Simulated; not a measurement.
# Gaps and forces of random alloy of the zinc-blende GaP-InP line, x = 0.875 (64 atoms) up the ladder of functionals, part 2 of 4

Wanted: a ladder of functionals for random alloy of the zinc-blende GaP-InP line, x = 0.875 (64 atoms) at one geometry.

Kohn-Sham DFT, PBE, PAW (set soft_2), plane waves.

The cell: 28 In, 32 P and 4 Ga. The host structure and its lattice constant were typed by rule, without a check against the phase diagram. Only the Γ point is sampled, in a cell whose shortest periodic width is 12 Å.

So far. Step 2 (Plane-wave single point): The r.m.s. force component of 0.36 eV/Å and the pressure of 0.51 GPa set the scale for the differences below.

### Step 3. Functional HSE06

HSE06 mixes in a quarter of exact exchange at short range, which counters self-interaction, at a higher cost.

This step: Kohn-Sham DFT, HSE06, PAW (set soft_2), plane waves.

File input.yaml:

```yaml
crystal:
  lattice:
    - [11.8075, 0.0, 0.0]
    - [0.0, 11.8075, 0.0]
    - [0.0, 0.0, 11.8075]
  atoms:
    [... the 64 atom lines of step 2 ...]
kpoints:
  mp_grid: { grid: [1, 1, 1] }
hamiltonian:
  xc: hse06
scf:
  occupations: { method: fermi_dirac, width: 0.05 }
output:
  forces: true
  stress: true
  populations: true
  dos:
    method: { smearing: { sigma: 0.08 } }
    de: 0.1
    projected: { site_lists: { Ga: [Ga], In: [In], P: [P] } }
  eigenvalues: true
```

Started as:

```console
> dft run input.yaml --threads 4 --pin off --max-ram 8192MiB --backend cpu --events-out ev --progress --plain --runs-dir out
```

What it wrote:

```text
Warning: output.stress: scf.convergence.dr2_threshold = 1e-7 eV (the SCF's general default) is looser than the 1.6e-9 eV advised for a printed stress (1e-10 eV for each atom of the cell: 64, of which 16 are counted). What an SCF threshold leaves in a stress goes as its square root, and in the free energy as the threshold itself, and one threshold admits the most on a small cell: [...]
Warning: output.stress: scf.exx.energy_threshold = 1e-6 eV is looser than the 1.6e-7 eV advised for a stress under a hybrid functional (1e-8 eV for each atom of the cell: 64, of which 16 are counted). Every SCF of the exchange loop can meet its threshold on dr2 while the loop round them stops early: [...]
[...]
Crystal: 64 atoms, lattice volume = 1646.167 Å³
Basis set: ecut = 420 eV, 32231 PW (Γ), exchange–correlation on 160×160×160 points (8 copies of the dense FFT grid, shifted against one another)
Bands: 352, of which v1, the nominal top of the filled ones, is band 288 counted from 1 (287 counted from 0)
Symmetry: 1 space group operations
[...]
k-points: 1
[...]
SCF iter   1: F=—  HF=-196064.356607 eV  |F-HF|=—  |Δ(HF+E_count)|=         —  Δρ=1.38e-3  dr2=3.02e-2  ethr=1.77e-3  ⟨swp⟩=20.0  Hψ=1895  notcnv=9
[...]
SCF iter   6: F=—  HF=-196064.394848 eV  |F-HF|=—  |Δ(HF+E_count)|=   4.45e-5  Δρ=2.25e-5  dr2=3.31e-5  ethr=4.67e-8  ⟨swp⟩=7.0  Hψ=807  notcnv=0  defer=5
SCF iter   7: F=-196064.394847 eV  HF=-196064.394852 eV  |F-HF|=4.66e-6  |Δ(HF+E_count)|=   4.25e-6  Δρ=1.45e-5  dr2=9.50e-6  ethr=5.74e-9  ⟨swp⟩=5.0  Hψ=803  notcnv=0  defer=5
SCF 1 stopped early in 7 iterations: F = -196064.394847 eV  dr2 = 9.50e-6
[...]
Exchange kernel: α = 0.2500, screened, ω = 0.2079 Å⁻¹, Wigner–Seitz truncation, v(0) = 974.0361 eV·Å³, q-mesh 1×1×1, nearest image of the exchange supercell L = 11.81 Å, pair-density grid 54×54×54, without the augmentation charges, whose exchange is taken in its separable form (sized by the pseudopotential files, 80×80×80 at the most)
Frozen-core exchange: fock
SCF iter   1: F=—  HF=-196194.997032 eV  |F-HF|=—  |Δ(HF+E_count)|=         —  Δρ=6.43e-3  dr2=3.52e-1  ethr=1.65e-8  ⟨swp⟩=20.0  Hψ=2885  notcnv=3
[...]
SCF iter   7: F=—  HF=-196195.077436 eV  |F-HF|=—  |Δ(HF+E_count)|=   3.45e-3  Δρ=1.30e-4  dr2=2.88e-4  ethr=1.65e-8  ⟨swp⟩=6.0  Hψ=1402  notcnv=0  defer=1
SCF iter   8: F=-196195.077343 eV  HF=-196195.077357 eV  |F-HF|=1.39e-5  |Δ(HF+E_count)|=   7.83e-5  Δρ=2.85e-5  dr2=2.89e-5  ethr=1.65e-8  ⟨swp⟩=4.0  Hψ=780  notcnv=0
SCF 2 stopped early in 8 iterations: F = -196195.077343 eV  dr2 = 2.89e-5
  Residual-converged pass: ⟨swp⟩=5.0  Hψ=1070  notcnv=0  max |occ|·‖R‖ = 5.3e-6 eV (tolerance 6.7e-6 eV)  dr2=2.84e-5  dr2_onsite=1.11e-6  max |Δocc| = 1.9e-11
hybrid outer 1: dexx = +2.194e-1 eV, tail = 3.29e-4 eV
[...]
Frozen-core exchange: fock
SCF iter   1: F=—  HF=-196195.071577 eV  |F-HF|=—  |Δ(HF+E_count)|=         —  Δρ=4.50e-5  dr2=3.31e-5  ethr=2.85e-7  ⟨swp⟩=15.0  Hψ=981  notcnv=0
[...]
SCF iter   7: F=—  HF=-196195.071589 eV  |F-HF|=—  |Δ(HF+E_count)|=   2.96e-7  Δρ=1.25e-6  dr2=3.60e-8  ethr=3.53e-12  ⟨swp⟩=8.0  Hψ=1322  notcnv=0  defer=14
SCF iter   8: F=-196195.071589 eV  HF=-196195.071589 eV  |F-HF|=5.24e-10  |Δ(HF+E_count)|=   1.20e-8  Δρ=2.53e-7  dr2=3.06e-9  ethr=3.53e-12  ⟨swp⟩=6.0  Hψ=802  notcnv=0  defer=6
SCF 3 converged in 8 iterations: F = -196195.071589 eV  dr2 = 3.06e-9
[...]
hybrid outer 2: dexx = +1.174e-5 eV, tail = 8.07e-8 eV, Δε = 4.17e-3 eV (about 8.31e-5 eV left of the loop's levels), ΔF = 3.93e-3 eV/Å (tail 4.26e-4)
[...]
Frozen-core exchange: fock
SCF iter   1: F=—  HF=-196195.071588 eV  |F-HF|=—  |Δ(HF+E_count)|=         —  Δρ=6.74e-7  dr2=7.06e-9  ethr=7.01e-11  ⟨swp⟩=20.0  Hψ=1244  notcnv=6
[...]
SCF iter   2: F=-196195.071588 eV  HF=-196195.071588 eV  |F-HF|=1.02e-9  |Δ(HF+E_count)|=  7.57e-10  Δρ=2.22e-7  dr2=1.75e-9  ethr=2.58e-12 (applied; sched 1.15e-12)  ⟨swp⟩=4.0  Hψ=965  notcnv=0
SCF 4 converged in 2 iterations: F = -196195.071588 eV  dr2 = 1.75e-9
[...]
hybrid SCF converged: 3 outer / 18 inner (+7 warm-up), last move |dexx| = 2.18e-9 eV, tail = 3.78e-9 eV
Stability not checked: this state was not tested for a lower state beside it, because the functional holds exact exchange (a hybrid, or Hartree-Fock), whose exchange loop this test does not read (fock_operator; see scf.lower_state_search)
Free energy (F): -196195.071588 eV
Frozen-core exchange: fock
[...]
Internal energy: -196195.071577 eV  (E = F + TS)
E sigma→0 (E₀):  -196195.071583 eV
Entropy (-TS):   -0.000011 eV (-0.000 meV/atom)
Fermi energy:    6.728900 eV
[...]
Σ components = -196195.071588   (vs F -196195.071588, Δ=0.00e0)
--- Forces (eV/Å), atoms counted from 1 ---
  atom   1  In    -0.51436504     0.15058222    -0.03334032
  atom   2  P      0.27947683    -0.02924048     1.57379239
  atom   3  Ga    -0.29117156     0.12527826    -0.15640278
  atom   4  P     -0.61538471    -0.78901618    -0.16815698
[...]
atom  64  P      0.00472159    -0.10514724     0.00732420
  max |Σ_I F_I| component: 3.25e-5 eV/Å
--- Stress (GPa, compression-positive) ---
       -1.373286       0.015927      -0.044818
        0.015927      -1.356109       0.077936
       -0.044818       0.077936      -1.372455
  P = ⅓ Tr σ = -1.3673 GPa (-13.673 kbar)
--- Band table (eV) ---
[...]
--- Löwdin populations: 64 sites ---
  site symbol       q [e]
     0     In     12.6334
     1      P      5.2213
     2     Ga     12.8324
[...]
63      P      5.3252
  spilling = 0.002429 (of n_electrons = 576.000000)
```

Wall time 4.5 min (4 threads of AMD EPYC 9B14 (Zen 4), shared host); peak memory 4.5 GiB.

The program notes that the exchange threshold is loose for the stress and the SCF threshold is loose for the stress.

Forces differ from the reference by 15 meV/Å r.m.s., 4.3 % of their size; the pressure by -1.9 GPa and the gap by +0.82 eV. It took 4.5 min and 25 cycles; the reference's time can't be set against it, since the two runs asked for unlike analyses.

The run gave:

| Quantity | Value |
| --- | --- |
| free energy | -196195.0716 eV |
| free energy per atom | -3065.5480 eV/atom |
| SCF cycles | 25 |
| pressure | -1.367 GPa |
| r.m.s. force component | 0.3697 eV/Å |
| longest force | 1.777 eV/Å |
| Fermi energy | 6.729 eV |
| gap (highest filled to lowest empty level) | 1.287 eV |
| spilling of the projection | 0.002429 |

Length of the force by element:

```
element  coordination  atoms  mean length of the force (eV/Å)  spread   least   most
     Ga           all      4                            0.208  0.0983  0.0788  0.353
     In           all     28                            0.306   0.167  0.0531  0.778
      P           all     32                            0.697   0.471   0.105   1.78
```

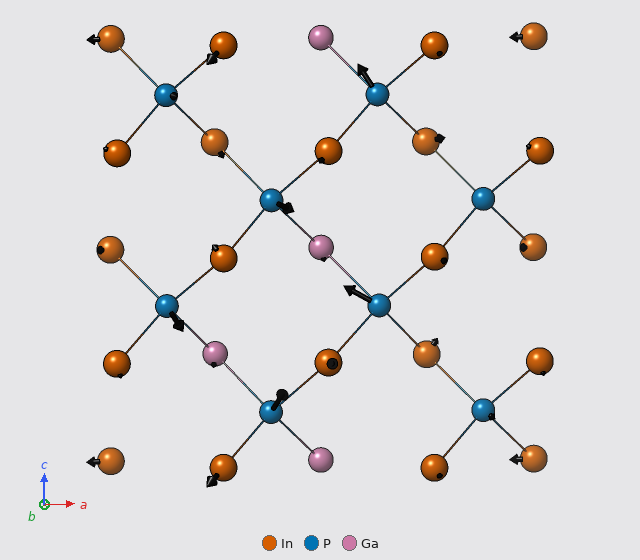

Forces as arrows; the longest in the cell is 1.78 eV/Å. Drawn is a slice 5 Å thick, seen along the normal of the ac plane. Bonds to atoms that aren't drawn are left out.

Löwdin charges by element (they lack the spilled electrons, 0.022 e an atom on average):

```
element  coordination  atoms  mean charge (e)  spread   least    most
     Ga           all      4            0.168  7.0e-4   0.168   0.169
     In           all     28            0.366  0.0018   0.361    0.37
      P           all     32           -0.297   0.034  -0.325  -0.221
```

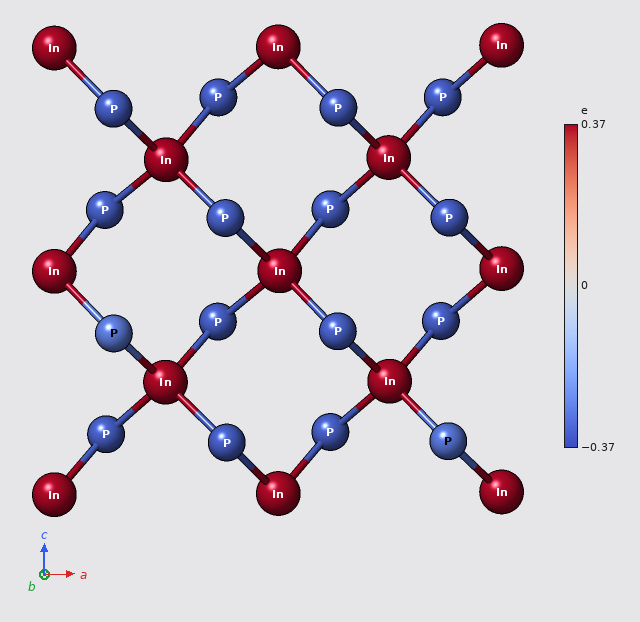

Atoms coloured by Löwdin charge. Drawn is a slice 6 Å thick, seen along the normal of the ac plane.

Charge against the make-up of the first shell:

```
In neighbours of P  atoms  mean charge (e)
                 2      3           -0.222
                 3     10           -0.271
                 4     19           -0.323
```

States in the cell by windows of 1 eV, zero at the Fermi level; the larger projections on atomic orbitals stand beside the total:

```
from (eV)  to (eV)  total   P p  In p  In s   P s
      -14      -13    2.0   0.0   0.0   0.8   1.1
      -13      -12   12.0   0.4   2.4   2.2   6.2
      -12      -11   32.0   0.8   6.4   3.8  18.3
      -11      -10   18.0   0.0   4.5   0.0  12.0
      -10       -8    0.0   0.0   0.0   0.0   0.0
       -8       -7    1.2   0.6   0.0   0.3   0.0
       -7       -6   25.1  12.1   1.4   9.2   0.2
       -6       -5   23.6  11.1   2.0   6.8   2.3
       -5       -4   12.0   6.1   0.2   3.0   2.1
       -4       -3   59.9  37.9  17.3   1.0   0.3
       -3       -2   24.0  17.9   4.9   0.0   0.0
       -2       -1   40.1  31.4   6.9   0.0   0.0
       -1        0    6.0   5.4   0.4   0.0   0.0
        0        1    2.0   0.0   0.0   0.9   0.8
        1        2   15.0   1.2   5.0   2.4   3.5
        2        3   26.0   5.5   7.9   5.4   2.1
        3        4   27.1   6.6   6.0   6.6   3.9
```

The curve was stored every 0.10 eV, coarse against its broadening of 0.08 eV, so these counts are rough.

Between -18 and -14 eV lie 320 more states.

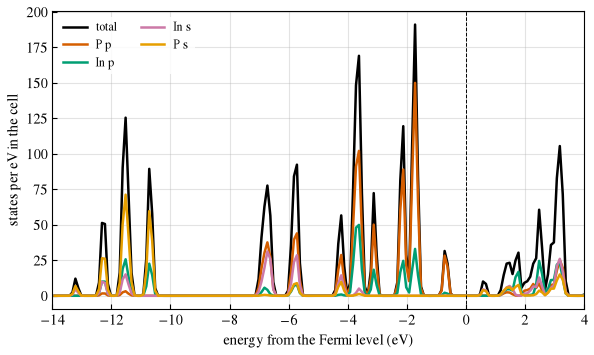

Total and projected density of states, with the broadening of the input.

The levels nearest the highest filled one (over half full), pooled over k-points and spins:

```
level less the highest filled one (eV)  occupation
                                 -1.00           2
                                -0.982           2
                                -0.978           2
                               -0.0307           2
                               -0.0287           2
                                     0           2
                                  1.29           0
                                  1.94           0
                                  2.07           0
                                  2.11           0
                                  2.22           0
                                  2.38           0
```

### Step 4. Functional r2SCAN (500 eV)

The meta-GGA r2SCAN uses the kinetic energy density as well as the density and its gradient. Besides, the cutoff goes from 420 to 500 eV.

This step: Kohn-Sham DFT, r2SCAN, PAW (set soft_2), plane waves.

Edit input.yaml of step 3 so:

```diff
@@ -10,3 +10,3 @@
 hamiltonian:
-  xc: hse06
+  xc: r2scan
 scf:
```

What it wrote:

```text
[...]
Crystal: 64 atoms, lattice volume = 1646.167 Å³
Basis set: ecut = 500 eV, 41851 PW (Γ), exchange–correlation on 360×360×360 points (64 copies of the dense FFT grid, shifted against one another)
Bands: 352, of which v1, the nominal top of the filled ones, is band 288 counted from 1 (287 counted from 0)
Symmetry: 1 space group operations
[...]
k-points: 1
[...]
SCF iter   1: F=—  HF=-196604.210803 eV  |F-HF|=—  |Δ(HF+E_count)|=         —  Δρ=7.08e-3  dr2=4.48e-1  dr2_τ=3.34e-1  ethr=1.77e-3  ⟨swp⟩=8.0  Hψ=1629  notcnv=0  defer=41
[...]
SCF iter   8: F=—  HF=-196604.521715 eV  |F-HF|=—  |Δ(HF+E_count)|=   5.94e-7  Δρ=1.85e-6  dr2=1.64e-7  dr2_τ=3.76e-9  ethr=1.91e-10  ⟨swp⟩=2.0  Hψ=590  notcnv=0  defer=55
SCF iter   9: F=-196604.521715 eV  HF=-196604.521715 eV  |F-HF|=1.45e-8  |Δ(HF+E_count)|=   9.11e-9  Δρ=7.05e-7  dr2=2.25e-8  dr2_τ=2.32e-10  ethr=1.74e-11  ⟨swp⟩=16.0  Hψ=2134  notcnv=0
SCF 1 converged in 9 iterations: F = -196604.521715 eV  dr2 = 2.25e-8
[...]
SCF converged after 9 iterations
Free energy (F): -196604.521715 eV
[...]
Internal energy: -196604.521351 eV  (E = F + TS)
E sigma→0 (E₀):  -196604.521533 eV
Entropy (-TS):   -0.000364 eV (-0.006 meV/atom)
Fermi energy:    6.786963 eV
[...]
Σ components = -196604.521715   (vs F -196604.521715, Δ=0.00e0)
--- Forces (eV/Å), atoms counted from 1 ---
  atom   1  In    -0.50669044     0.14544734    -0.03021359
  atom   2  P      0.26752900    -0.01947840     1.58483416
  atom   3  Ga    -0.27945698     0.11844211    -0.14695010
  atom   4  P     -0.62770609    -0.79895322    -0.19131539
[...]
atom  64  P      0.00294165    -0.10193623     0.00828203
  max |Σ_I F_I| component: 6.13e-6 eV/Å
--- Stress (GPa, compression-positive) ---
       -1.235858       0.013951      -0.043686
        0.013951      -1.218821       0.076577
       -0.043686       0.076577      -1.235355
  P = ⅓ Tr σ = -1.2300 GPa (-12.300 kbar)
--- Band table (eV) ---
[...]
--- Löwdin populations: 64 sites ---
  site symbol       q [e]
     0     In     12.6371
     1      P      5.2059
     2     Ga     12.8580
[...]
63      P      5.3201
  spilling = 0.002497 (of n_electrons = 576.000000)
```

Wall time 37 s (4 threads); peak memory 4.4 GiB; 2.3 min of CPU time.

Forces differ from the reference by 17 meV/Å r.m.s., 4.7 % of their size; the pressure by -1.7 GPa and the gap by +0.43 eV. It took 37 s and 9 cycles; the reference's time can't be set against it, since the two runs asked for unlike analyses.

### Step 5. Functional LDA

LDA has no gradient correction and tends to overbind.

This step: Kohn-Sham DFT, LDA, PAW (set soft_2), plane waves.

Edit input.yaml of step 4 so:

```diff
@@ -10,3 +10,3 @@
 hamiltonian:
-  xc: r2scan
+  xc: lda
 scf:
```

What it wrote:

```text
[...]
Crystal: 64 atoms, lattice volume = 1646.167 Å³
Basis set: ecut = 420 eV, 32231 PW (Γ)
Bands: 352, of which v1, the nominal top of the filled ones, is band 288 counted from 1 (287 counted from 0)
Symmetry: 1 space group operations
[...]
k-points: 1
[...]
SCF iter   1: F=—  HF=-190866.946944 eV  |F-HF|=—  |Δ(HF+E_count)|=         —  Δρ=6.83e-3  dr2=6.35e-1  ethr=1.77e-3  ⟨swp⟩=7.0  Hψ=1513  notcnv=0  defer=43
[...]
SCF iter   7: F=—  HF=-190866.695431 eV  |F-HF|=—  |Δ(HF+E_count)|=   1.16e-4  Δρ=5.00e-6  dr2=9.50e-7  ethr=2.15e-9  ⟨swp⟩=2.0  Hψ=598  notcnv=0  defer=53
SCF iter   8: F=-190866.695430 eV  HF=-190866.695430 eV  |F-HF|=2.68e-9  |Δ(HF+E_count)|=   1.35e-7  Δρ=1.12e-6  dr2=3.07e-8  ethr=1.74e-11  ⟨swp⟩=17.0  Hψ=2027  notcnv=0
SCF 1 converged in 8 iterations: F = -190866.695430 eV  dr2 = 3.07e-8
[...]
SCF converged after 8 iterations
Free energy (F): -190866.695430 eV
[...]
Internal energy: -190866.607521 eV  (E = F + TS)
E sigma→0 (E₀):  -190866.651476 eV
Entropy (-TS):   -0.087909 eV (-1.374 meV/atom)
Fermi energy:    6.394305 eV
[...]
Σ components = -190866.695430   (vs F -190866.695430, Δ=0.00e0)
--- Forces (eV/Å), atoms counted from 1 ---
  atom   1  In    -0.45920321     0.14165700    -0.02865651
  atom   2  P      0.24110775    -0.01833141     1.38590611
  atom   3  Ga    -0.25793385     0.11083601    -0.14240535
  atom   4  P     -0.54571632    -0.69588044    -0.14584304
[...]
atom  64  P     -0.00250392    -0.09484278     0.00849343
  max |Σ_I F_I| component: 3.85e-5 eV/Å
--- Stress (GPa, compression-positive) ---
       -3.626434       0.011782      -0.038113
        0.011782      -3.613406       0.067348
       -0.038113       0.067348      -3.626780
  P = ⅓ Tr σ = -3.6222 GPa (-36.222 kbar)
--- Band table (eV) ---
[...]
--- Löwdin populations: 64 sites ---
  site symbol       q [e]
     0     In     12.7356
     1      P      5.1260
     2     Ga     12.9300
[...]
63      P      5.2261
  spilling = 0.002260 (of n_electrons = 576.000000)
```

It took 14 s on 4 threads; peak memory 1.9 GiB; 53 s of CPU time.

Forces differ from the reference by 29 meV/Å r.m.s., 8.2 % of their size; the pressure by -4.1 GPa.

### Step 6. Functional PBE0

PBE0 mixes in a quarter of exact exchange at all ranges.

This step: Kohn-Sham DFT, PBE0, PAW (set soft_2), plane waves.

Edit input.yaml of step 5 so:

```diff
@@ -10,3 +10,3 @@
 hamiltonian:
-  xc: lda
+  xc: pbe0
 scf:
```

What it wrote:

```text
[...]
Crystal: 64 atoms, lattice volume = 1646.167 Å³
Basis set: ecut = 420 eV, 32231 PW (Γ), exchange–correlation on 160×160×160 points (8 copies of the dense FFT grid, shifted against one another)
Bands: 352, of which v1, the nominal top of the filled ones, is band 288 counted from 1 (287 counted from 0)
Symmetry: 1 space group operations
[...]
k-points: 1
[...]
SCF iter   1: F=—  HF=-196064.366906 eV  |F-HF|=—  |Δ(HF+E_count)|=         —  Δρ=1.39e-3  dr2=3.04e-2  ethr=1.77e-3  ⟨swp⟩=20.0  Hψ=1897  notcnv=9
[...]
SCF iter   6: F=—  HF=-196064.405459 eV  |F-HF|=—  |Δ(HF+E_count)|=   4.71e-5  Δρ=2.31e-5  dr2=3.63e-5  ethr=4.63e-8  ⟨swp⟩=7.0  Hψ=811  notcnv=0  defer=5
SCF iter   7: F=-196064.405458 eV  HF=-196064.405463 eV  |F-HF|=4.91e-6  |Δ(HF+E_count)|=   3.65e-6  Δρ=1.46e-5  dr2=9.76e-6  ethr=6.30e-9  ⟨swp⟩=7.0  Hψ=805  notcnv=0  defer=5
SCF 1 stopped early in 7 iterations: F = -196064.405458 eV  dr2 = 9.76e-6
[...]
Exchange kernel: α = 0.2500, full range, Wigner–Seitz truncation, v(0) = 4778.1390 eV·Å³, q-mesh 1×1×1, nearest image of the exchange supercell L = 11.81 Å, pair-density grid 54×54×54, without the augmentation charges, whose exchange is taken in its separable form (sized by the pseudopotential files, 80×80×80 at the most)
Frozen-core exchange: fock
SCF iter   1: F=—  HF=-196181.172815 eV  |F-HF|=—  |Δ(HF+E_count)|=         —  Δρ=6.00e-3  dr2=3.02e-1  ethr=1.70e-8  ⟨swp⟩=19.0  Hψ=2808  notcnv=0
[...]
SCF iter   6: F=—  HF=-196181.363329 eV  |F-HF|=—  |Δ(HF+E_count)|=   3.68e-4  Δρ=7.60e-5  dr2=1.06e-3  ethr=1.70e-8  ⟨swp⟩=5.0  Hψ=1302  notcnv=0
SCF iter   7: F=-196181.363090 eV  HF=-196181.363130 eV  |F-HF|=3.95e-5  |Δ(HF+E_count)|=   2.00e-4  Δρ=2.54e-5  dr2=1.13e-4  ethr=1.70e-8  ⟨swp⟩=5.0  Hψ=799  notcnv=0
SCF 2 stopped early in 7 iterations: F = -196181.363090 eV  dr2 = 1.13e-4
[...]
hybrid outer 1: dexx = +3.265e-1 eV, tail = 5.06e-4 eV
[...]
Frozen-core exchange: fock
SCF iter   1: F=—  HF=-196181.357814 eV  |F-HF|=—  |Δ(HF+E_count)|=         —  Δρ=4.40e-5  dr2=7.31e-5  ethr=4.40e-7  ⟨swp⟩=14.0  Hψ=984  notcnv=0
[...]
SCF iter   8: F=—  HF=-196181.357826 eV  |F-HF|=—  |Δ(HF+E_count)|=   5.40e-8  Δρ=4.32e-7  dr2=1.31e-8  ethr=1.31e-12 (applied; sched 1.00e-12)  ⟨swp⟩=5.0  Hψ=903  notcnv=0
SCF iter   9: F=-196181.357826 eV  HF=-196181.357826 eV  |F-HF|=7.57e-10  |Δ(HF+E_count)|=   2.88e-9  Δρ=1.02e-7  dr2=1.36e-9  ethr=1.12e-12 (applied; sched 1.00e-12)  ⟨swp⟩=4.0  Hψ=701  notcnv=0
SCF 3 converged in 9 iterations: F = -196181.357826 eV  dr2 = 1.36e-9
[...]
Frozen-core exchange: fock
SCF iter   1: F=—  HF=-196181.357826 eV  |F-HF|=—  |Δ(HF+E_count)|=         —  Δρ=7.41e-7  dr2=9.03e-9  ethr=7.40e-11  ⟨swp⟩=20.0  Hψ=1245  notcnv=6
SCF iter   2: F=-196181.357826 eV  HF=-196181.357826 eV  |F-HF|=1.11e-9  |Δ(HF+E_count)|=  5.82e-11  Δρ=2.21e-7  dr2=2.32e-9  ethr=2.73e-12 (applied; sched 1.44e-12)  ⟨swp⟩=4.0  Hψ=991  notcnv=0
SCF 4 converged in 2 iterations: F = -196181.357826 eV  dr2 = 2.32e-9
[...]
Free energy (F): -196181.357826 eV
Frozen-core exchange: fock
[...]
Internal energy: -196181.357826 eV  (E = F + TS)
E sigma→0 (E₀):  -196181.357826 eV
Entropy (-TS):   -0.000000 eV (-0.000 meV/atom)
Fermi energy:    6.708281 eV
[...]
Σ components = -196181.357826   (vs F -196181.357826, Δ=2.91e-11)
--- Forces (eV/Å), atoms counted from 1 ---
  atom   1  In    -0.51645470     0.15119712    -0.03342045
  atom   2  P      0.28067054    -0.02927281     1.58298256
  atom   3  Ga    -0.29207956     0.12554855    -0.15662346
  atom   4  P     -0.61870495    -0.79388860    -0.16892301
[...]
atom  64  P      0.00548039    -0.10607229     0.00689542
  max |Σ_I F_I| component: 9.07e-5 eV/Å
--- Stress (GPa, compression-positive) ---
       -1.596748       0.015599      -0.044570
        0.015599      -1.579494       0.077824
       -0.044570       0.077824      -1.595918
  P = ⅓ Tr σ = -1.5907 GPa (-15.907 kbar)
--- Band table (eV) ---
[...]
--- Löwdin populations: 64 sites ---
  site symbol       q [e]
     0     In     12.6316
     1      P      5.2225
     2     Ga     12.8318
[...]
63      P      5.3274
  spilling = 0.002419 (of n_electrons = 576.000000)
```

Wall time 4.5 min (4 threads); peak memory 4.5 GiB; 17 min of CPU time.

Forces differ from the reference by 17 meV/Å r.m.s., 4.8 % of their size; the pressure by -2.1 GPa and the gap by +1.5 eV. It took 4.5 min and 25 cycles; the reference's time can't be set against it, since the two runs asked for unlike analyses.

(Part 2 of 4 ends here.)

[Logs are printed without paths, hosts, clocks, repeated set-up lines and the standing remarks that a program may print on its own settings, such as how far it seeks lower states.]

[Hosts, paths, dates, database ids (printed as entryN), source tags and the programs' standing remarks are cut or masked in the printed files.]
